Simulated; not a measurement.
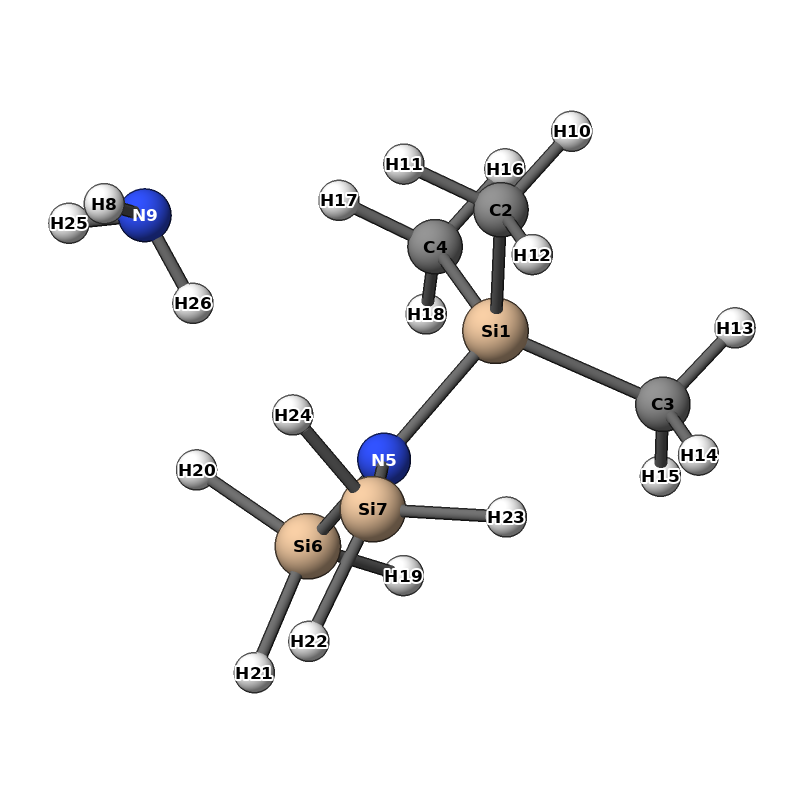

The questions are on Mulliken charges. Computed geometry: PBE0-D4/def2-TZVP optimisation. Level of theory: RKS PBE0-D4/def2-TZVP.

Q: Which atom carries the highest charge (most positive or least negative)?

A: Si1 (0.27 e).

Q: And the lowest?

A: N9 (−0.69 e).

List the Mulliken charges.

```json
{"atom": "Si1", "value (e)": "0.27"}
{"atom": "C2", "value (e)": "−0.46"}
{"atom": "C3", "value (e)": "−0.46"}
{"atom": "C4", "value (e)": "−0.46"}
{"atom": "N5", "value (e)": "−0.31"}
{"atom": "Si6", "value (e)": "0.16"}
{"atom": "Si7", "value (e)": "0.16"}
{"atom": "H8", "value (e)": "0.24"}
{"atom": "N9", "value (e)": "−0.69"}
{"atom": "H10", "value (e)": "0.13"}
{"atom": "H11", "value (e)": "0.17"}
{"atom": "H12", "value (e)": "0.14"}
{"atom": "H13", "value (e)": "0.13"}
{"atom": "H14", "value (e)": "0.14"}
{"atom": "H15", "value (e)": "0.14"}
{"atom": "H16", "value (e)": "0.13"}
{"atom": "H17", "value (e)": "0.17"}
{"atom": "H18", "value (e)": "0.14"}
{"atom": "H19", "value (e)": "−0.03"}
{"atom": "H20", "value (e)": "−0.04"}
{"atom": "H21", "value (e)": "−0.02"}
{"atom": "H22", "value (e)": "−0.02"}
{"atom": "H23", "value (e)": "−0.03"}
{"atom": "H24", "value (e)": "−0.04"}
{"atom": "H25", "value (e)": "0.24"}
{"atom": "H26", "value (e)": "0.22"}
```

Mulliken values depend strongly on the basis set and can even reverse the polarity of a bond.

Cost: the PBE0-D4/def2-TZVP run behind this (26 atoms in its input) took 2.1 min (wall time) on one NVIDIA H100 GPU, with 4 threads of AMD EPYC 7R13. The command was `dft run in.yaml --threads 4 --pin off --events-out ev --progress --plain --max-ram 66560MiB --backend cuda --devices 0, --max-vram 37GiB`. The host and GPU were shared with other jobs. The program was a development build.
